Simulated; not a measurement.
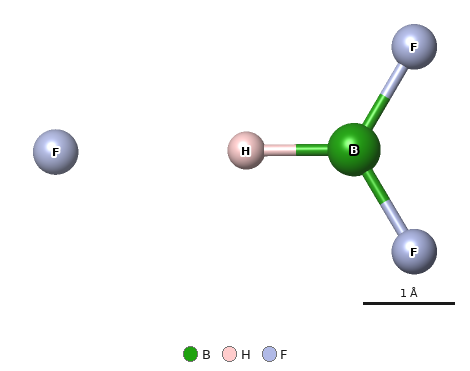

Fig. 1: The input geometry (ball-and-stick view, seen on its broad side). Bond lengths as drawn: B–F 1.32 Å and B–H 1.19 Å.

# BHF₃: geometry relaxation (part 1 of 2)

- system: BHF₃, multiplicity 2
- method: UKS B3LYP-D4/6-31G*

It belongs to a series of runs on one base structure; here: end point A relaxed.

**Input file**
```yaml
crystal:
  periodic: [false, false, false]
  atoms:
    - { symbol: B, position_ang: [0.0, -5.8e-05, -0.076492] }
    - { symbol: H, position_ang: [0.0, -0.000266, 1.115947] }
    - { symbol: F, position_ang: [1.13375, 9.5e-05, -0.744119] }
    - { symbol: F, position_ang: [-1.13375, 9.5e-05, -0.744119] }
    - { symbol: F, position_ang: [0.0, 0.000133, 3.228784] }
magnetization:
  spin_polarized: true
  initial_magnetization: 1
basis:
  gaussian: { orbitals: "6-31G*" }
hamiltonian:
  xc: b3lyp
  dispersion: d4
relax:
  f_tol: 0.03
  max_steps: 50
```

Hardware: 1 thread of Arm Neoverse V2, 24 GiB of memory available, shared host.

Launch command:
```bash
dft run input.yaml --threads 1 --pin off --max-ram 2048MiB --backend cpu --events-out ev --progress --plain --runs-dir out
```

**Log**
```
The last accepted step is kept in [file] (removed where the run ends without a failure and the disk answers)
Engine: dft, aarch64-unknown-linux-gnu
Functional definition: B3LYP
  parameter a0 = 0.2
  parameter ax = 0.72
  parameter ac = 0.81
  exchange = (1 - a0 - ax)*slater_x + ax*b88_x + a0*exact_x
  correlation = (1 - ac)*vwn_rpa_c + ac*lyp_c
597 factors; integrals over basis functions are off by at most 4.0e-4 eV
mean field evaluation 1: about -8839.8910 eV, gradient 2.6e1 eV
mean field evaluation 2: about -8838.3773 eV, gradient 3.8e1 eV
mean field evaluation 4: about -8842.6874 eV, gradient 3.2e0 eV
mean field evaluation 8: about -8842.7292 eV, gradient 6.9e-2 eV
mean field evaluation 16: about -8842.7292 eV, gradient 8.3e-5 eV
mean field evaluation 32: about -8842.7192 eV, gradient 1.3e0 eV
mean field -8842.72920225 eV, -324.9643043654 hartree, gradient 1.1e-7 eV, S^2 0.751439; 3 other end points of the search recorded, 0 dependent functions left out
the calculation of the forces begins
reference -8842.72932868 eV, -324.9643090117 hartree; 17, 16 occupied and 45, 46 virtual orbitals, 597 factors
relax step   1: F+E_penalty+E_count = -8842.78717234 eV  Δ(F+E_penalty+E_count) = +0.000e0 eV  max|allowed force component| = 3.085e-1 eV/Å  Δτ_max = 0.0000 Å  (133 SCF iters, accepted)
these checks for a lower state are left out or cut short: starts, cluster_reference, orbital_swaps, neighbouring_geometries, increment
597 factors; integrals over basis functions are off by at most 4.1e-4 eV
mean field -8842.74765080 eV, -324.9649823372 hartree, gradient 3.0e-6 eV, S^2 0.751605; 0 other end points of the search recorded, 0 dependent functions left out
[... from here on the field's lines of each further geometry are left out, up to the last ...]
relax step   2: F+E_penalty+E_count = -8842.80655999 eV  Δ(F+E_penalty+E_count) = -1.939e-2 eV  max|allowed force component| = 3.111e-1 eV/Å  Δτ_max = 0.0648 Å  (49 SCF iters, accepted)
relax step   3: F+E_penalty+E_count = -8842.83217546 eV  Δ(F+E_penalty+E_count) = -2.562e-2 eV  max|allowed force component| = 3.645e-1 eV/Å  Δτ_max = 0.0765 Å  (51 SCF iters, accepted)
relax step   4: F+E_penalty+E_count = -8842.83771684 eV  Δ(F+E_penalty+E_count) = -5.541e-3 eV  max|allowed force component| = 3.245e-1 eV/Å  Δτ_max = 0.0130 Å  (46 SCF iters, accepted)
relax step   5: F+E_penalty+E_count = -8842.66362320 eV  Δ(F+E_penalty+E_count) = +1.741e-1 eV  max|allowed force component| = 2.483e0 eV/Å  Δτ_max = 0.1525 Å  (54 SCF iters, rejected (line search))
relax step   6: F+E_penalty+E_count = -8842.86793992 eV  Δ(F+E_penalty+E_count) = -3.022e-2 eV  max|allowed force component| = 4.323e-1 eV/Å  Δτ_max = 0.0762 Å  (47 SCF iters, accepted)
relax step   7: F+E_penalty+E_count = -8842.91151050 eV  Δ(F+E_penalty+E_count) = -4.357e-2 eV  max|allowed force component| = 5.937e-1 eV/Å  Δτ_max = 0.0976 Å  (46 SCF iters, accepted)
relax step   8: F+E_penalty+E_count = -8842.97950045 eV  Δ(F+E_penalty+E_count) = -6.799e-2 eV  max|allowed force component| = 1.040e0 eV/Å  Δτ_max = 0.1465 Å  (37 SCF iters, accepted)
relax step   9: F+E_penalty+E_count = -8843.03748118 eV  Δ(F+E_penalty+E_count) = -5.798e-2 eV  max|allowed force component| = 2.148e0 eV/Å  Δτ_max = 0.1946 Å  (36 SCF iters, accepted)
relax step  10: F+E_penalty+E_count = -8843.10398851 eV  Δ(F+E_penalty+E_count) = -6.651e-2 eV  max|allowed force component| = 1.542e0 eV/Å  Δτ_max = 0.0370 Å  (34 SCF iters, accepted)
relax step  11: F+E_penalty+E_count = -8842.84320618 eV  Δ(F+E_penalty+E_count) = +2.608e-1 eV  max|allowed force component| = 7.471e0 eV/Å  Δτ_max = 0.1905 Å  (31 SCF iters, rejected (line search))
relax step  12: F+E_penalty+E_count = -8843.19367396 eV  Δ(F+E_penalty+E_count) = -8.969e-2 eV  max|allowed force component| = 9.797e-1 eV/Å  Δτ_max = 0.0758 Å  (35 SCF iters, accepted)
relax step  13: F+E_penalty+E_count = -8843.32469620 eV  Δ(F+E_penalty+E_count) = -1.310e-1 eV  max|allowed force component| = 1.015e0 eV/Å  Δτ_max = 0.0972 Å  (30 SCF iters, accepted)
relax step  14: F+E_penalty+E_count = -8843.32090081 eV  Δ(F+E_penalty+E_count) = +3.795e-3 eV  max|allowed force component| = 3.225e0 eV/Å  Δτ_max = 0.1463 Å  (32 SCF iters, rejected (line search))
relax step  15: F+E_penalty+E_count = -8843.39104238 eV  Δ(F+E_penalty+E_count) = -6.635e-2 eV  max|allowed force component| = 8.467e-1 eV/Å  Δτ_max = 0.0730 Å  (30 SCF iters, accepted)
relax step  16: F+E_penalty+E_count = -8843.43258416 eV  Δ(F+E_penalty+E_count) = -4.154e-2 eV  max|allowed force component| = 4.632e-1 eV/Å  Δτ_max = 0.0730 Å  (30 SCF iters, accepted)
relax step  17: F+E_penalty+E_count = -8843.47426896 eV  Δ(F+E_penalty+E_count) = -4.168e-2 eV  max|allowed force component| = 2.097e-1 eV/Å  Δτ_max = 0.1120 Å  (30 SCF iters, accepted)
relax step  18: F+E_penalty+E_count = -8843.49383871 eV  Δ(F+E_penalty+E_count) = -1.957e-2 eV  max|allowed force component| = 1.659e-1 eV/Å  Δτ_max = 0.1095 Å  (30 SCF iters, accepted)
relax step  19: F+E_penalty+E_count = -8843.49523533 eV  Δ(F+E_penalty+E_count) = -1.397e-3 eV  max|allowed force component| = 3.176e-1 eV/Å  Δτ_max = 0.0560 Å  (29 SCF iters, accepted)
relax step  20: F+E_penalty+E_count = -8843.49585489 eV  Δ(F+E_penalty+E_count) = -6.196e-4 eV  max|allowed force component| = 4.895e-1 eV/Å  Δτ_max = 0.0239 Å  (29 SCF iters, accepted)
relax step  21: F+E_penalty+E_count = -8843.50469965 eV  Δ(F+E_penalty+E_count) = -8.845e-3 eV  max|allowed force component| = 4.580e-1 eV/Å  Δτ_max = 0.0570 Å  (29 SCF iters, accepted)
relax step  22: F+E_penalty+E_count = -8843.50667255 eV  Δ(F+E_penalty+E_count) = -1.973e-3 eV  max|allowed force component| = 4.730e-1 eV/Å  Δτ_max = 0.0303 Å  (31 SCF iters, accepted)
relax step  23: F+E_penalty+E_count = -8843.51629443 eV  Δ(F+E_penalty+E_count) = -9.622e-3 eV  max|allowed force component| = 2.337e-1 eV/Å  Δτ_max = 0.0785 Å  (30 SCF iters, accepted)
relax step  24: F+E_penalty+E_count = -8843.51640933 eV  Δ(F+E_penalty+E_count) = -1.149e-4 eV  max|allowed force component| = 3.214e-1 eV/Å  Δτ_max = 0.0091 Å  (32 SCF iters, accepted)
relax step  25: F+E_penalty+E_count = -8843.41583840 eV  Δ(F+E_penalty+E_count) = +1.006e-1 eV  max|allowed force component| = 2.637e0 eV/Å  Δτ_max = 0.1934 Å  (34 SCF iters, rejected (line search))
relax step  26: F+E_penalty+E_count = -8843.52194139 eV  Δ(F+E_penalty+E_count) = -5.532e-3 eV  max|allowed force component| = 5.377e-2 eV/Å  Δτ_max = 0.0748 Å  (30 SCF iters, accepted)
relax step  27: F+E_penalty+E_count = -8843.51696507 eV  Δ(F+E_penalty+E_count) = +4.976e-3 eV  max|allowed force component| = 8.324e-1 eV/Å  Δτ_max = 0.0975 Å  (30 SCF iters, rejected (line search))
relax step  28: F+E_penalty+E_count = -8843.52377689 eV  Δ(F+E_penalty+E_count) = -1.835e-3 eV  max|allowed force component| = 7.878e-2 eV/Å  Δτ_max = 0.0404 Å  (30 SCF iters, accepted)
relax step  29: F+E_penalty+E_count = -8843.52626903 eV  Δ(F+E_penalty+E_count) = -2.492e-3 eV  max|allowed force component| = 8.727e-2 eV/Å  Δτ_max = 0.0494 Å  (30 SCF iters, accepted)
relax step  30: F+E_penalty+E_count = -8843.52749220 eV  Δ(F+E_penalty+E_count) = -1.223e-3 eV  max|allowed force component| = 1.068e-1 eV/Å  Δτ_max = 0.0510 Å  (30 SCF iters, accepted)
relax step  31: F+E_penalty+E_count = -8843.51702855 eV  Δ(F+E_penalty+E_count) = +1.046e-2 eV  max|allowed force component| = 1.115e0 eV/Å  Δτ_max = 0.1097 Å  (30 SCF iters, rejected (line search))
relax step  32: F+E_penalty+E_count = -8843.53004920 eV  Δ(F+E_penalty+E_count) = -2.557e-3 eV  max|allowed force component| = 6.724e-2 eV/Å  Δτ_max = 0.0549 Å  (30 SCF iters, accepted)
relax step  33: F+E_penalty+E_count = -8843.53033644 eV  Δ(F+E_penalty+E_count) = -2.872e-4 eV  max|allowed force component| = 3.983e-1 eV/Å  Δτ_max = 0.0546 Å  (30 SCF iters, accepted)
relax step  34: F+E_penalty+E_count = -8843.53025492 eV  Δ(F+E_penalty+E_count) = +8.152e-5 eV  max|allowed force component| = 2.332e-1 eV/Å  Δτ_max = 0.0264 Å  (30 SCF iters, rejected (line search))
relax step  35: F+E_penalty+E_count = -8843.53224443 eV  Δ(F+E_penalty+E_count) = -1.908e-3 eV  max|allowed force component| = 5.292e-2 eV/Å  Δτ_max = 0.0130 Å  (31 SCF iters, accepted)
relax step  36: F+E_penalty+E_count = -8843.53301735 eV  Δ(F+E_penalty+E_count) = -7.729e-4 eV  max|allowed force component| = 7.214e-2 eV/Å  Δτ_max = 0.0314 Å  (30 SCF iters, accepted)
relax step  37: F+E_penalty+E_count = -8843.53180032 eV  Δ(F+E_penalty+E_count) = +1.217e-3 eV  max|allowed force component| = 4.757e-1 eV/Å  Δτ_max = 0.0617 Å  (30 SCF iters, rejected (line search))
relax step  38: F+E_penalty+E_count = -8843.53372057 eV  Δ(F+E_penalty+E_count) = -7.032e-4 eV  max|allowed force component| = 3.676e-2 eV/Å  Δτ_max = 0.0309 Å  (30 SCF iters, accepted)
relax step  39: F+E_penalty+E_count = -8843.53396955 eV  Δ(F+E_penalty+E_count) = -2.490e-4 eV  max|allowed force component| = 1.278e-1 eV/Å  Δτ_max = 0.0309 Å  (29 SCF iters, accepted)
relax step  40: F+E_penalty+E_count = -8843.53410608 eV  Δ(F+E_penalty+E_count) = -1.365e-4 eV  max|allowed force component| = 3.823e-2 eV/Å  Δτ_max = 0.0071 Å  (25 SCF iters, accepted)
the calculation of the forces begins
reference -8843.45606168 eV, -324.9910159568 hartree; 17, 16 occupied and 45, 46 virtual orbitals, 597 factors
relax step  41: F+E_penalty+E_count = -8843.53414906 eV  Δ(F+E_penalty+E_count) = -4.299e-5 eV  max|allowed force component| = 1.684e-2 eV/Å  Δτ_max = 0.0105 Å  (31 SCF iters, accepted)
```

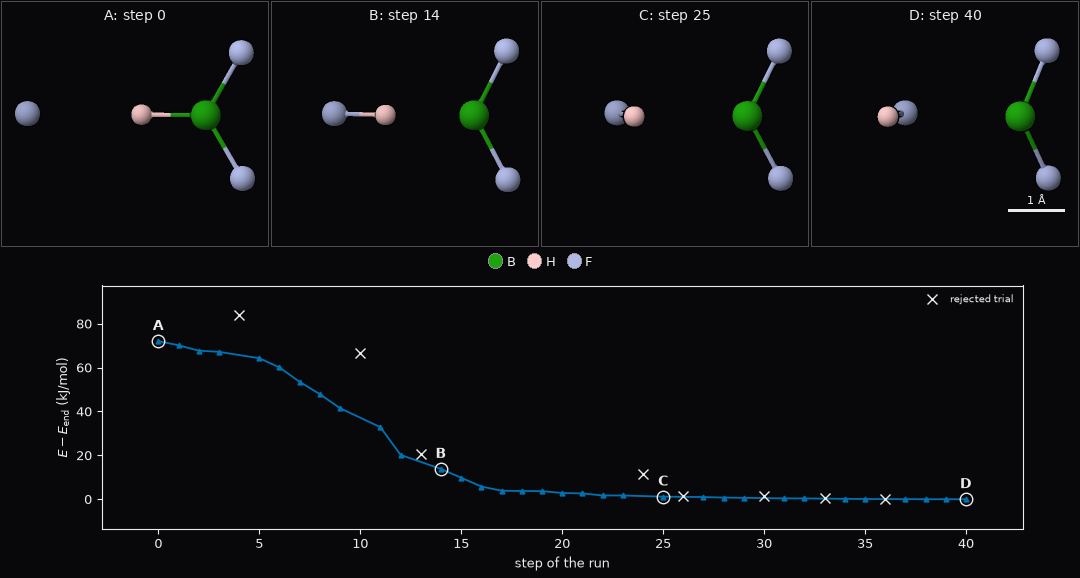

Fig. 2: Frames of the relaxation (ball-and-stick view, seen at a tilt) above the curves, on which the letters mark them (the first geometry is step 0 here and step 1 in the log).

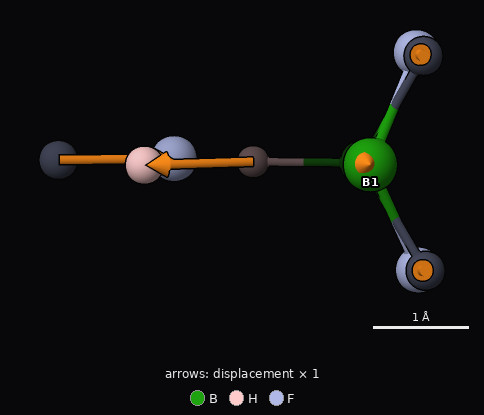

Fig. 3: Start (faint) and end (solid) with the displacements as orange arrows, at true length (ball-and-stick view, seen at a tilt). The two geometries are laid on each other by the best rigid fit. F5 moves most after the best rigid fit: 1.22 Å. Largest moves by element: F 1.22 Å, H 1.19 Å, B 0.29 Å. Among the contacts that change: B1–H2 1.192 → 2.391 Å, H2–F5 2.113 → 0.941 Å. New bonds form: H2–F5 (2.11 → 0.94 Å). Bonds break: B1–H2 (1.19 → 2.39 Å). Among the angles that change: F3–B1–F4 119.0° → 121.2°. After 40 geometry steps the energy has fallen by 72.1 kJ/mol. Largest force component: 0.31 eV/Å at the start, 0.017 eV/Å at the end. The line search rejected the trial steps at points 4, 10, 13, 24, 26, 30, 33, 36 (counted from 0) and went back. (Atoms are counted from 1 in the order of the input.)

```
597 factors; integrals over basis functions are off by at most 3.8e-4 eV
mean field -8843.45591902 eV, -324.9910107144 hartree, gradient 2.0e-5 eV, S^2 0.751259; 1 other end points of the search recorded, 0 dependent functions left out
the calculation of the forces begins
reference -8843.45606168 eV, -324.9910159568 hartree; 17, 16 occupied and 45, 46 virtual orbitals, 597 factors
Total energy: -8843.53429172 eV, -324.9938908578 hartree
Atom 0 at    -0.000328    -0.278848    -0.213273 Å, force     0.000296    -0.016845     0.011049 eV/Å
Atom 1 at     0.000742    -0.561502     2.160603 Å, force    -0.000130    -0.000781    -0.000430 eV/Å
Atom 2 at     1.147503     0.233983    -0.606107 Å, force     0.002892     0.008134    -0.005489 eV/Å
Atom 3 at    -1.147711     0.234428    -0.606788 Å, force    -0.003077     0.008178    -0.005325 eV/Å
Atom 4 at    -0.000205     0.371937     2.045566 Å, force     0.000019     0.001314     0.000195 eV/Å
Dipole moment:     0.000316    -0.356840     0.234417 e Å
```

**Trajectory as extended XYZ (Å, eV, eV/Å), 41 frames, from step=1 to step=41**
```
5
Properties=species:S:1:pos:R:3:forces:R:3 step=1 energy=-8842.78717
B     0.0000   -0.0001   -0.0765    0.0000   0.0004  -0.1133
H     0.0000   -0.0003    1.1159    0.0000  -0.0001   0.3085
F     1.1338    0.0001   -0.7441    0.0447  -0.0001   0.0090
F    -1.1338    0.0001   -0.7441   -0.0447  -0.0001   0.0090
F     0.0000    0.0001    3.2288    0.0000   0.0000  -0.2132
5
Properties=species:S:1:pos:R:3:forces:R:3 step=2 energy=-8842.80656
B     0.0000    0.0004   -0.0616    0.0000  -0.0066  -0.1405
H     0.0000   -0.0001    1.1338    0.0000   0.0023   0.3111
F     1.1348   -0.0001   -0.7281    0.0040   0.0022   0.0389
F    -1.1348   -0.0001   -0.7281   -0.0040   0.0022   0.0389
F     0.0000    0.0000    3.1640    0.0000   0.0000  -0.2483
5
Properties=species:S:1:pos:R:3:forces:R:3 step=3 energy=-8842.83217
B     0.0000   -0.0080   -0.0438    0.0000   0.1295  -0.1964
H     0.0000   -0.0035    1.1537    0.0000  -0.0440   0.3645
F     1.1355    0.0042   -0.7087   -0.0157  -0.0422   0.0611
F    -1.1355    0.0042   -0.7087    0.0157  -0.0422   0.0611
F     0.0000    0.0030    3.0875    0.0000  -0.0011  -0.2904
5
Properties=species:S:1:pos:R:3:forces:R:3 step=4 energy=-8842.83772
B     0.0000   -0.0079   -0.0418    0.0000   0.1239  -0.1319
H     0.0000   -0.0041    1.1584    0.0000  -0.0421   0.3245
F     1.1357    0.0041   -0.7056   -0.0089  -0.0403   0.0539
F    -1.1357    0.0041   -0.7056    0.0089  -0.0403   0.0539
F     0.0000    0.0038    3.0746    0.0000  -0.0013  -0.3004
5
Properties=species:S:1:pos:R:3:forces:R:3 step=5 energy=-8842.66362 accepted=F
B     0.0000    0.1429   -0.0187    0.0000  -2.4828  -1.0143
H     0.0000    0.0557    1.1828    0.0000   0.7456   0.4255
F     1.1369   -0.0734   -0.6835   -0.5696   0.8567   0.4662
F    -1.1369   -0.0734   -0.6835    0.5696   0.8567   0.4662
F     0.0000   -0.0518    2.9829    0.0000   0.0238  -0.3437
5
Properties=species:S:1:pos:R:3:forces:R:3 step=6 energy=-8842.86794
B     0.0000    0.0083   -0.0229    0.0000  -0.1498  -0.2925
H     0.0000   -0.0021    1.1777    0.0000   0.0497   0.4323
F     1.1360   -0.0033   -0.6866   -0.0379   0.0497   0.0985
F    -1.1360   -0.0033   -0.6866    0.0379   0.0497   0.0985
F     0.0000    0.0005    2.9984    0.0000   0.0007  -0.3367
5
Properties=species:S:1:pos:R:3:forces:R:3 step=7 energy=-8842.91151
B     0.0000   -0.0091    0.0009    0.0000   0.1219  -0.5268
H     0.0000   -0.0162    1.2022    0.0000  -0.0418   0.5937
F     1.1361    0.0076   -0.6622   -0.0585  -0.0388   0.1492
F    -1.1361    0.0076   -0.6622    0.0585  -0.0388   0.1492
F     0.0000    0.0100    2.9012    0.0000  -0.0025  -0.3654
```

Cost: the B3LYP-D4/6-31G* relaxation behind this (5 atoms in its input) needed 92 s on one thread of Arm Neoverse V2. The machine was shared, so the time is rough. The program was a development build.
